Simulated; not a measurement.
# BH3SCl2: molecular dynamics (part 1 of 3)

The run: molecular dynamics of BH3SCl2. Method and program: RKS PBE/def2-SVP.

It belongs to a series of runs on one base structure; here: dynamics from the highest image of the converged band.

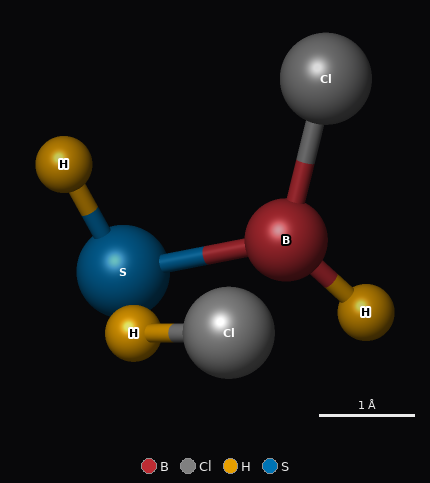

*The starting structure (ball-and-stick view, seen at a tilt).*

Bond lengths as drawn: B–Cl 1.78 Å, B–H 1.21 Å, B–S 1.95 Å, Cl–H 1.50 Å and H–S 1.36 Å.

The input:
```yaml
crystal:
  periodic: [false, false, false]
  atoms:
    - { symbol: B, position_ang: [0.1608, 0.408537, 0.07848] }
    - { symbol: Cl, position_ang: [-0.144908, -0.454728, 2.068986] }
    - { symbol: Cl, position_ang: [1.572311, -0.348766, -0.690454] }
    - { symbol: H, position_ang: [-0.93687, 0.280607, -0.409675] }
    - { symbol: S, position_ang: [0.399962, 2.213499, 0.7731] }
    - { symbol: H, position_ang: [1.743737, 2.121385, 0.993975] }
    - { symbol: H, position_ang: [0.057569, 1.031666, 2.003987] }
basis:
  gaussian: { orbitals: def2-SVP }
hamiltonian:
  xc: pbe
md:
  timestep: 0.5
  n_steps: 200
  ensemble: nve
  temperature: 300.0
  initial_velocities: maxwell_boltzmann
  seed: 2222
```

Command:
```bash
dft run input.yaml --threads 2 --pin off --max-ram 3072MiB --backend cpu --events-out ev --progress --plain --runs-dir out
```

Log:
```
Engine: dft, x86_64-unknown-linux-gnu
Functional definition: PBE
  parameter kappa = 0.804
  parameter beta = 0.06672455060314922
  exchange = pbe_x(kappa = kappa, mu = beta*pi^2/3)
  correlation = pbe_c(beta = beta)
923 factors; their error is unknown
mean field evaluation 1: about -36577.9333 eV, gradient 2.0e1 eV
mean field evaluation 2: about -36576.6257 eV, gradient 2.9e1 eV
mean field evaluation 4: about -36579.3079 eV, gradient 9.8e-1 eV
mean field evaluation 8: about -36579.3110 eV, gradient 3.6e-2 eV
mean field evaluation 16: about -36579.2625 eV, gradient 2.7e-5 eV
mean field -36579.26249957 eV, -1344.2631025445 hartree, gradient 2.7e-5 eV, S^2 0.000000; 0 other end points of the search recorded, 0 dependent functions left out
the calculation of the forces begins
reference -36579.26252663 eV, -1344.2631035389 hartree; 29, 29 occupied and 54, 54 virtual orbitals, 923 factors
md step     0: t =     0.00 fs  T =   300.0 K  F+E_penalty+E_count = -36579.26249957 eV  E_kin = 0.193890 eV  conserved = -36579.06860957 eV  (26 SCF iters)
these checks for a lower state are left out or cut short: starts, cluster_reference, orbital_swaps, neighbouring_geometries, increment
923 factors; their error is unknown
mean field -36579.26177026 eV, -1344.2630757428 hartree, gradient 4.5e-5 eV, S^2 0.000000; 0 other end points of the search recorded, 0 dependent functions left out
the calculation of the forces begins
reference -36579.26179732 eV, -1344.2630767373 hartree; 29, 29 occupied and 54, 54 virtual orbitals, 923 factors
md step     1: t =     0.50 fs  T =   298.9 K  F+E_penalty+E_count = -36579.26177026 eV  E_kin = 0.193162 eV  conserved = -36579.06860865 eV  (25 SCF iters)
[... from here on the SCF iterations and repeated set-up lines of each step are left out, up to the last step ...]
md step     2: t =     1.00 fs  T =   294.9 K  F+E_penalty+E_count = -36579.25917440 eV  E_kin = 0.190571 eV  conserved = -36579.06860352 eV  (26 SCF iters)
md step     3: t =     1.50 fs  T =   288.1 K  F+E_penalty+E_count = -36579.25479624 eV  E_kin = 0.186202 eV  conserved = -36579.06859447 eV  (25 SCF iters)
md step     4: t =     2.00 fs  T =   278.8 K  F+E_penalty+E_count = -36579.24878491 eV  E_kin = 0.180203 eV  conserved = -36579.06858166 eV  (26 SCF iters)
md step     5: t =     2.50 fs  T =   267.3 K  F+E_penalty+E_count = -36579.24135048 eV  E_kin = 0.172785 eV  conserved = -36579.06856549 eV  (26 SCF iters)
md step     6: t =     3.00 fs  T =   254.1 K  F+E_penalty+E_count = -36579.23275542 eV  E_kin = 0.164209 eV  conserved = -36579.06854680 eV  (25 SCF iters)
md step     7: t =     3.50 fs  T =   239.5 K  F+E_penalty+E_count = -36579.22330157 eV  E_kin = 0.154775 eV  conserved = -36579.06852668 eV  (26 SCF iters)
md step     8: t =     4.00 fs  T =   224.1 K  F+E_penalty+E_count = -36579.21331391 eV  E_kin = 0.144808 eV  conserved = -36579.06850602 eV  (26 SCF iters)
md step     9: t =     4.50 fs  T =   208.3 K  F+E_penalty+E_count = -36579.20312367 eV  E_kin = 0.134638 eV  conserved = -36579.06848599 eV  (26 SCF iters)
md step    10: t =     5.00 fs  T =   192.8 K  F+E_penalty+E_count = -36579.19305113 eV  E_kin = 0.124584 eV  conserved = -36579.06846745 eV  (25 SCF iters)
md step    11: t =     5.50 fs  T =   177.8 K  F+E_penalty+E_count = -36579.18339143 eV  E_kin = 0.114940 eV  conserved = -36579.06845116 eV  (25 SCF iters)
md step    12: t =     6.00 fs  T =   164.0 K  F+E_penalty+E_count = -36579.17440379 eV  E_kin = 0.105966 eV  conserved = -36579.06843747 eV  (26 SCF iters)
md step    13: t =     6.50 fs  T =   151.4 K  F+E_penalty+E_count = -36579.16630578 eV  E_kin = 0.097879 eV  conserved = -36579.06842645 eV  (26 SCF iters)
md step    14: t =     7.00 fs  T =   140.6 K  F+E_penalty+E_count = -36579.15927211 eV  E_kin = 0.090854 eV  conserved = -36579.06841799 eV  (26 SCF iters)
md step    15: t =     7.50 fs  T =   131.6 K  F+E_penalty+E_count = -36579.15343702 eV  E_kin = 0.085025 eV  conserved = -36579.06841178 eV  (26 SCF iters)
md step    16: t =     8.00 fs  T =   124.5 K  F+E_penalty+E_count = -36579.14889903 eV  E_kin = 0.080492 eV  conserved = -36579.06840751 eV  (26 SCF iters)
md step    17: t =     8.50 fs  T =   119.6 K  F+E_penalty+E_count = -36579.14572574 eV  E_kin = 0.077321 eV  conserved = -36579.06840499 eV  (27 SCF iters)
md step    18: t =     9.00 fs  T =   116.9 K  F+E_penalty+E_count = -36579.14395684 eV  E_kin = 0.075553 eV  conserved = -36579.06840400 eV  (27 SCF iters)
md step    19: t =     9.50 fs  T =   116.4 K  F+E_penalty+E_count = -36579.14360482 eV  E_kin = 0.075200 eV  conserved = -36579.06840518 eV  (26 SCF iters)
md step    20: t =    10.00 fs  T =   118.0 K  F+E_penalty+E_count = -36579.14465019 eV  E_kin = 0.076241 eV  conserved = -36579.06840870 eV  (26 SCF iters)
md step    21: t =    10.50 fs  T =   121.6 K  F+E_penalty+E_count = -36579.14703583 eV  E_kin = 0.078621 eV  conserved = -36579.06841505 eV  (27 SCF iters)
md step    22: t =    11.00 fs  T =   127.2 K  F+E_penalty+E_count = -36579.15065935 eV  E_kin = 0.082235 eV  conserved = -36579.06842459 eV  (27 SCF iters)
md step    23: t =    11.50 fs  T =   134.5 K  F+E_penalty+E_count = -36579.15536784 eV  E_kin = 0.086930 eV  conserved = -36579.06843762 eV  (26 SCF iters)
md step    24: t =    12.00 fs  T =   143.1 K  F+E_penalty+E_count = -36579.16095636 eV  E_kin = 0.092503 eV  conserved = -36579.06845339 eV  (26 SCF iters)
md step    25: t =    12.50 fs  T =   152.7 K  F+E_penalty+E_count = -36579.16717522 eV  E_kin = 0.098704 eV  conserved = -36579.06847127 eV  (26 SCF iters)
md step    26: t =    13.00 fs  T =   162.9 K  F+E_penalty+E_count = -36579.17374271 eV  E_kin = 0.105253 eV  conserved = -36579.06848984 eV  (25 SCF iters)
md step    27: t =    13.50 fs  T =   173.1 K  F+E_penalty+E_count = -36579.18036559 eV  E_kin = 0.111858 eV  conserved = -36579.06850778 eV  (25 SCF iters)
md step    28: t =    14.00 fs  T =   182.9 K  F+E_penalty+E_count = -36579.18676186 eV  E_kin = 0.118238 eV  conserved = -36579.06852365 eV  (26 SCF iters)
md step    29: t =    14.50 fs  T =   192.1 K  F+E_penalty+E_count = -36579.19268370 eV  E_kin = 0.124147 eV  conserved = -36579.06853645 eV  (25 SCF iters)
md step    30: t =    15.00 fs  T =   200.2 K  F+E_penalty+E_count = -36579.19793508 eV  E_kin = 0.129390 eV  conserved = -36579.06854519 eV  (26 SCF iters)
md step    31: t =    15.50 fs  T =   207.1 K  F+E_penalty+E_count = -36579.20238359 eV  E_kin = 0.133834 eV  conserved = -36579.06854985 eV  (25 SCF iters)
md step    32: t =    16.00 fs  T =   212.6 K  F+E_penalty+E_count = -36579.20596210 eV  E_kin = 0.137411 eV  conserved = -36579.06855081 eV  (26 SCF iters)
md step    33: t =    16.50 fs  T =   216.8 K  F+E_penalty+E_count = -36579.20866280 eV  E_kin = 0.140114 eV  conserved = -36579.06854875 eV  (26 SCF iters)
md step    34: t =    17.00 fs  T =   219.7 K  F+E_penalty+E_count = -36579.21052513 eV  E_kin = 0.141980 eV  conserved = -36579.06854479 eV  (25 SCF iters)
md step    35: t =    17.50 fs  T =   221.4 K  F+E_penalty+E_count = -36579.21161973 eV  E_kin = 0.143080 eV  conserved = -36579.06853980 eV  (26 SCF iters)
md step    36: t =    18.00 fs  T =   222.0 K  F+E_penalty+E_count = -36579.21203301 eV  E_kin = 0.143498 eV  conserved = -36579.06853460 eV  (26 SCF iters)
md step    37: t =    18.50 fs  T =   221.8 K  F+E_penalty+E_count = -36579.21185441 eV  E_kin = 0.143325 eV  conserved = -36579.06852953 eV  (26 SCF iters)
md step    38: t =    19.00 fs  T =   220.7 K  F+E_penalty+E_count = -36579.21116939 eV  E_kin = 0.142645 eV  conserved = -36579.06852474 eV  (25 SCF iters)
md step    39: t =    19.50 fs  T =   219.0 K  F+E_penalty+E_count = -36579.21005826 eV  E_kin = 0.141539 eV  conserved = -36579.06851963 eV  (25 SCF iters)
md step    40: t =    20.00 fs  T =   216.8 K  F+E_penalty+E_count = -36579.20860283 eV  E_kin = 0.140089 eV  conserved = -36579.06851383 eV  (25 SCF iters)
md step    41: t =    20.50 fs  T =   214.1 K  F+E_penalty+E_count = -36579.20689631 eV  E_kin = 0.138390 eV  conserved = -36579.06850631 eV  (26 SCF iters)
md step    42: t =    21.00 fs  T =   211.3 K  F+E_penalty+E_count = -36579.20505764 eV  E_kin = 0.136561 eV  conserved = -36579.06849624 eV  (25 SCF iters)
md step    43: t =    21.50 fs  T =   208.5 K  F+E_penalty+E_count = -36579.20324465 eV  E_kin = 0.134762 eV  conserved = -36579.06848300 eV  (26 SCF iters)
md step    44: t =    22.00 fs  T =   206.1 K  F+E_penalty+E_count = -36579.20166376 eV  E_kin = 0.133197 eV  conserved = -36579.06846647 eV  (25 SCF iters)
md step    45: t =    22.50 fs  T =   204.4 K  F+E_penalty+E_count = -36579.20057301 eV  E_kin = 0.132126 eV  conserved = -36579.06844698 eV  (25 SCF iters)
md step    46: t =    23.00 fs  T =   204.0 K  F+E_penalty+E_count = -36579.20027652 eV  E_kin = 0.131851 eV  conserved = -36579.06842560 eV  (25 SCF iters)
md step    47: t =    23.50 fs  T =   205.3 K  F+E_penalty+E_count = -36579.20110930 eV  E_kin = 0.132705 eV  conserved = -36579.06840392 eV  (26 SCF iters)
md step    48: t =    24.00 fs  T =   208.9 K  F+E_penalty+E_count = -36579.20341309 eV  E_kin = 0.135029 eV  conserved = -36579.06838380 eV  (25 SCF iters)
md step    49: t =    24.50 fs  T =   215.3 K  F+E_penalty+E_count = -36579.20750633 eV  E_kin = 0.139138 eV  conserved = -36579.06836809 eV  (26 SCF iters)
md step    50: t =    25.00 fs  T =   224.8 K  F+E_penalty+E_count = -36579.21364789 eV  E_kin = 0.145289 eV  conserved = -36579.06835907 eV  (25 SCF iters)
md step    51: t =    25.50 fs  T =   237.7 K  F+E_penalty+E_count = -36579.22200179 eV  E_kin = 0.153643 eV  conserved = -36579.06835878 eV  (25 SCF iters)
md step    52: t =    26.00 fs  T =   254.1 K  F+E_penalty+E_count = -36579.23260462 eV  E_kin = 0.164235 eV  conserved = -36579.06836942 eV  (26 SCF iters)
md step    53: t =    26.50 fs  T =   273.8 K  F+E_penalty+E_count = -36579.24533825 eV  E_kin = 0.176946 eV  conserved = -36579.06839229 eV  (25 SCF iters)
md step    54: t =    27.00 fs  T =   296.3 K  F+E_penalty+E_count = -36579.25991439 eV  E_kin = 0.191488 eV  conserved = -36579.06842688 eV  (25 SCF iters)
md step    55: t =    27.50 fs  T =   320.9 K  F+E_penalty+E_count = -36579.27588084 eV  E_kin = 0.207409 eV  conserved = -36579.06847175 eV  (25 SCF iters)
md step    56: t =    28.00 fs  T =   346.8 K  F+E_penalty+E_count = -36579.29265503 eV  E_kin = 0.224134 eV  conserved = -36579.06852139 eV  (25 SCF iters)
md step    57: t =    28.50 fs  T =   372.9 K  F+E_penalty+E_count = -36579.30960432 eV  E_kin = 0.241037 eV  conserved = -36579.06856738 eV  (26 SCF iters)
md step    58: t =    29.00 fs  T =   398.5 K  F+E_penalty+E_count = -36579.32617534 eV  E_kin = 0.257578 eV  conserved = -36579.06859746 eV  (25 SCF iters)
md step    59: t =    29.50 fs  T =   423.1 K  F+E_penalty+E_count = -36579.34206905 eV  E_kin = 0.273470 eV  conserved = -36579.06859855 eV  (25 SCF iters)
md step    60: t =    30.00 fs  T =   446.9 K  F+E_penalty+E_count = -36579.35742095 eV  E_kin = 0.288859 eV  conserved = -36579.06856192 eV  (25 SCF iters)
md step    61: t =    30.50 fs  T =   471.0 K  F+E_penalty+E_count = -36579.37291204 eV  E_kin = 0.304422 eV  conserved = -36579.06848961 eV  (25 SCF iters)
md step    62: t =    31.00 fs  T =   497.2 K  F+E_penalty+E_count = -36579.38971674 eV  E_kin = 0.321317 eV  conserved = -36579.06839967 eV  (26 SCF iters)
md step    63: t =    31.50 fs  T =   527.5 K  F+E_penalty+E_count = -36579.40922047 eV  E_kin = 0.340895 eV  conserved = -36579.06832526 eV  (25 SCF iters)
md step    64: t =    32.00 fs  T =   563.6 K  F+E_penalty+E_count = -36579.43252989 eV  E_kin = 0.364226 eV  conserved = -36579.06830357 eV  (25 SCF iters)
md step    65: t =    32.50 fs  T =   605.9 K  F+E_penalty+E_count = -36579.45993620 eV  E_kin = 0.391577 eV  conserved = -36579.06835904 eV  (25 SCF iters)
md step    66: t =    33.00 fs  T =   653.1 K  F+E_penalty+E_count = -36579.49057496 eV  E_kin = 0.422085 eV  conserved = -36579.06848973 eV  (25 SCF iters)
md step    67: t =    33.50 fs  T =   702.2 K  F+E_penalty+E_count = -36579.52247795 eV  E_kin = 0.453812 eV  conserved = -36579.06866578 eV  (25 SCF iters)
md step    68: t =    34.00 fs  T =   749.2 K  F+E_penalty+E_count = -36579.55303275 eV  E_kin = 0.484192 eV  conserved = -36579.06884056 eV  (25 SCF iters)
md step    69: t =    34.50 fs  T =   790.2 K  F+E_penalty+E_count = -36579.57967408 eV  E_kin = 0.510703 eV  conserved = -36579.06897158 eV  (25 SCF iters)
md step    70: t =    35.00 fs  T =   822.4 K  F+E_penalty+E_count = -36579.60052802 eV  E_kin = 0.531495 eV  conserved = -36579.06903263 eV  (25 SCF iters)
md step    71: t =    35.50 fs  T =   844.5 K  F+E_penalty+E_count = -36579.61480248 eV  E_kin = 0.545783 eV  conserved = -36579.06901996 eV  (25 SCF iters)
md step    72: t =    36.00 fs  T =   857.0 K  F+E_penalty+E_count = -36579.62284689 eV  E_kin = 0.553899 eV  conserved = -36579.06894744 eV  (25 SCF iters)
md step    73: t =    36.50 fs  T =   862.0 K  F+E_penalty+E_count = -36579.62594358 eV  E_kin = 0.557106 eV  conserved = -36579.06883805 eV  (25 SCF iters)
md step    74: t =    37.00 fs  T =   862.2 K  F+E_penalty+E_count = -36579.62595320 eV  E_kin = 0.557237 eV  conserved = -36579.06871653 eV  (25 SCF iters)
md step    75: t =    37.50 fs  T =   860.8 K  F+E_penalty+E_count = -36579.62492740 eV  E_kin = 0.556323 eV  conserved = -36579.06860453 eV  (25 SCF iters)
md step    76: t =    38.00 fs  T =   860.7 K  F+E_penalty+E_count = -36579.62476535 eV  E_kin = 0.556247 eV  conserved = -36579.06851826 eV  (25 SCF iters)
md step    77: t =    38.50 fs  T =   864.1 K  F+E_penalty+E_count = -36579.62695053 eV  E_kin = 0.558482 eV  conserved = -36579.06846832 eV  (25 SCF iters)
md step    78: t =    39.00 fs  T =   872.5 K  F+E_penalty+E_count = -36579.63237492 eV  E_kin = 0.563915 eV  conserved = -36579.06846038 eV  (25 SCF iters)
md step    79: t =    39.50 fs  T =   886.2 K  F+E_penalty+E_count = -36579.64124189 eV  E_kin = 0.572746 eV  conserved = -36579.06849577 eV  (25 SCF iters)
md step    80: t =    40.00 fs  T =   904.3 K  F+E_penalty+E_count = -36579.65303898 eV  E_kin = 0.584467 eV  conserved = -36579.06857231 eV  (25 SCF iters)
md step    81: t =    40.50 fs  T =   925.1 K  F+E_penalty+E_count = -36579.66657471 eV  E_kin = 0.597891 eV  conserved = -36579.06868339 eV  (25 SCF iters)
md step    82: t =    41.00 fs  T =   945.8 K  F+E_penalty+E_count = -36579.68008692 eV  E_kin = 0.611270 eV  conserved = -36579.06881712 eV  (25 SCF iters)
md step    83: t =    41.50 fs  T =   963.1 K  F+E_penalty+E_count = -36579.69143656 eV  E_kin = 0.622481 eV  conserved = -36579.06895554 eV  (25 SCF iters)
md step    84: t =    42.00 fs  T =   973.7 K  F+E_penalty+E_count = -36579.69839917 eV  E_kin = 0.629325 eV  conserved = -36579.06907393 eV  (24 SCF iters)
md step    85: t =    42.50 fs  T =   974.6 K  F+E_penalty+E_count = -36579.69905289 eV  E_kin = 0.629909 eV  conserved = -36579.06914412 eV  (25 SCF iters)
md step    86: t =    43.00 fs  T =   964.1 K  F+E_penalty+E_count = -36579.69221811 eV  E_kin = 0.623078 eV  conserved = -36579.06914044 eV  (24 SCF iters)
md step    87: t =    43.50 fs  T =   942.0 K  F+E_penalty+E_count = -36579.67785200 eV  E_kin = 0.608802 eV  conserved = -36579.06904957 eV  (25 SCF iters)
md step    88: t =    44.00 fs  T =   910.4 K  F+E_penalty+E_count = -36579.65724580 eV  E_kin = 0.588364 eV  conserved = -36579.06888172 eV  (24 SCF iters)
md step    89: t =    44.50 fs  T =   872.9 K  F+E_penalty+E_count = -36579.63286203 eV  E_kin = 0.564185 eV  conserved = -36579.06867653 eV  (25 SCF iters)
md step    90: t =    45.00 fs  T =   834.4 K  F+E_penalty+E_count = -36579.60773744 eV  E_kin = 0.539243 eV  conserved = -36579.06849410 eV  (25 SCF iters)
md step    91: t =    45.50 fs  T =   798.7 K  F+E_penalty+E_count = -36579.58458231 eV  E_kin = 0.516189 eV  conserved = -36579.06839323 eV  (24 SCF iters)
md step    92: t =    46.00 fs  T =   768.2 K  F+E_penalty+E_count = -36579.56491320 eV  E_kin = 0.496510 eV  conserved = -36579.06840315 eV  (24 SCF iters)
md step    93: t =    46.50 fs  T =   742.9 K  F+E_penalty+E_count = -36579.54862081 eV  E_kin = 0.480112 eV  conserved = -36579.06850881 eV  (24 SCF iters)
md step    94: t =    47.00 fs  T =   720.3 K  F+E_penalty+E_count = -36579.53418332 eV  E_kin = 0.465524 eV  conserved = -36579.06865910 eV  (24 SCF iters)
md step    95: t =    47.50 fs  T =   697.2 K  F+E_penalty+E_count = -36579.51940814 eV  E_kin = 0.450615 eV  conserved = -36579.06879310 eV  (24 SCF iters)
md step    96: t =    48.00 fs  T =   670.7 K  F+E_penalty+E_count = -36579.50233596 eV  E_kin = 0.433471 eV  conserved = -36579.06886497 eV  (24 SCF iters)
md step    97: t =    48.50 fs  T =   639.1 K  F+E_penalty+E_count = -36579.48193313 eV  E_kin = 0.413075 eV  conserved = -36579.06885782 eV  (24 SCF iters)
md step    98: t =    49.00 fs  T =   602.8 K  F+E_penalty+E_count = -36579.45836855 eV  E_kin = 0.389589 eV  conserved = -36579.06877943 eV  (24 SCF iters)
md step    99: t =    49.50 fs  T =   563.6 K  F+E_penalty+E_count = -36579.43290055 eV  E_kin = 0.364246 eV  conserved = -36579.06865456 eV  (25 SCF iters)
md step   100: t =    50.00 fs  T =   524.5 K  F+E_penalty+E_count = -36579.40751269 eV  E_kin = 0.339001 eV  conserved = -36579.06851201 eV  (24 SCF iters)
md step   101: t =    50.50 fs  T =   489.1 K  F+E_penalty+E_count = -36579.38447264 eV  E_kin = 0.316095 eV  conserved = -36579.06837740 eV  (24 SCF iters)
md step   102: t =    51.00 fs  T =   460.6 K  F+E_penalty+E_count = -36579.36592944 eV  E_kin = 0.297660 eV  conserved = -36579.06826987 eV  (24 SCF iters)
md step   103: t =    51.50 fs  T =   441.6 K  F+E_penalty+E_count = -36579.35360572 eV  E_kin = 0.285404 eV  conserved = -36579.06820167 eV  (24 SCF iters)
md step   104: t =    52.00 fs  T =   433.9 K  F+E_penalty+E_count = -36579.34859500 eV  E_kin = 0.280416 eV  conserved = -36579.06817939 eV  (25 SCF iters)
md step   105: t =    52.50 fs  T =   437.9 K  F+E_penalty+E_count = -36579.35125083 eV  E_kin = 0.283046 eV  conserved = -36579.06820510 eV  (24 SCF iters)
md step   106: t =    53.00 fs  T =   453.2 K  F+E_penalty+E_count = -36579.36115049 eV  E_kin = 0.292873 eV  conserved = -36579.06827779 eV  (24 SCF iters)
md step   107: t =    53.50 fs  T =   477.7 K  F+E_penalty+E_count = -36579.37712016 eV  E_kin = 0.308728 eV  conserved = -36579.06839226 eV  (24 SCF iters)
```

The PBE/def2-SVP dynamics run behind this (7 atoms in its input) took 3.6 min (wall time) on 2 threads of Intel Xeon Platinum 8259CL (Skylake/Cascade Lake), with a peak memory of 0.14 GiB. The host was shared with other jobs. The program was a development build.
